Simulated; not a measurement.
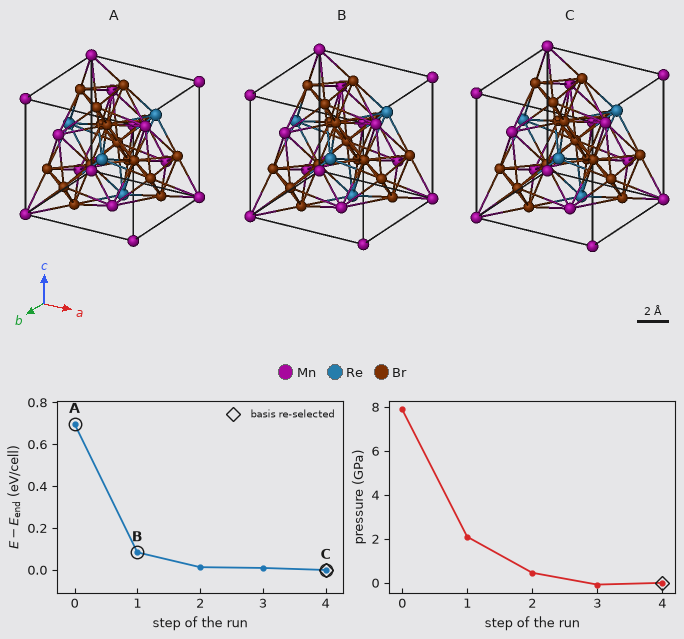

Frames of a relaxation of a crystal of MnReBr$_{4}$ (built on the MgInCu4 type) (coarse preliminary run), marked on the history of the run. The picture is a ball-and-stick view of the conventional cell (4 times the calculation's cell), seen from a free direction. Lengths and directions refer to the drawn axes.

Case: MgInCu4 type (F-43m, No. 216).

Level of theory: DFT PBE, scalar-relativistic, plane waves, PAW.

The input:
```yaml
crystal:
  lattice:
    - [0.0, 4.1003072241, 4.1003072241]
    - [4.1003072241, 0.0, 4.1003072241]
    - [4.1003072241, 4.1003072241, 0.0]
  atoms:
    - { symbol: Mn, position: [0.0, 0.0, 0.0], spin: 5.3 }
    - { symbol: Re, position: [0.75, 0.75, 0.75], spin: -4.49 }
    - { symbol: Br, position: [0.375, 0.875, 0.375] }
    - { symbol: Br, position: [0.375, 0.375, 0.875] }
    - { symbol: Br, position: [0.375, 0.375, 0.375] }
    - { symbol: Br, position: [0.875, 0.375, 0.375] }
basis:
  ecutwfc: 420
kpoints:
  mp_grid: { grid: [4, 4, 4] }
hamiltonian:
  xc: pbe
scf:
  occupations: { method: gaussian, width: 0.1 }
  lower_state_search: "off"
output:
  forces: true
  stress: true
  eigenvalues: true
  populations: true
magnetization:
  spin_polarized: true
relax:
  adjacent_minimum: "off"
  f_tol: 0.04
  max_steps: 70
  cell: { stress_tol: 0.4 }
```

Launched with:
```bash
dft run input.yaml --threads 1 --pin off --max-ram 2560MiB --backend cpu --events-out ev --progress --plain --runs-dir out
```

What happens along the run?

The energy falls by 0.697 eV per cell of the calculation in 3 accepted moves (4 points after the start). Largest force component: 0.001 eV/Å at the start, 0.006 eV/Å at the end. The pressure goes from 7.89 to 0.00 GPa. At 1 point the geometry stayed and the basis and grid were re-selected for the new cell (energy shift of 9.7 meV per cell of the calculation at most each time). No atom moves by more than 0.005 Å relative to the cell. Cell: a = b = c 8.201 → 8.830 Å (+7.7 %). Volume +24.8 %. Among the contacts that change: Mn1–Br3 3.400 → 3.661 Å, Re2–Br3 3.400 → 3.660 Å, Br3–Br4 2.899 → 3.121 Å. The space group stays F-43m (No. 216). Energy changes below include the shifts from bases selected anew. From step 0 to 1: volume +15.3 %, energy −0.613 eV per cell of the calculation. From step 1 to 4: volume +8.2 %, energy −84.2 meV per cell of the calculation.

| step | E − E(0), meV/atom | largest force component, eV/Å | pressure, GPa | volume, Å³/atom | note |
| --- | --- | --- | --- | --- | --- |
| 0 | 0.00 | 0.0010 | 7.89 | 22.979 |  |
| 1 | -102.16 | 0.0058 | 2.10 | 26.506 |  |
| 2 | -113.95 | 0.0141 | 0.46 | 28.065 |  |
| 3 | -114.57 | 0.0061 | -0.08 | 28.681 |  |
| 4 | -116.19 | 0.0060 | 0.00 | 28.681 | same geometry, new basis |

The PBE cell relaxation behind this (6 atoms in its input) took 71 s of wall time on one thread of Arm Neoverse V1, with a peak memory of 0.46 GiB. The host was shared with other jobs. The program was a development build.
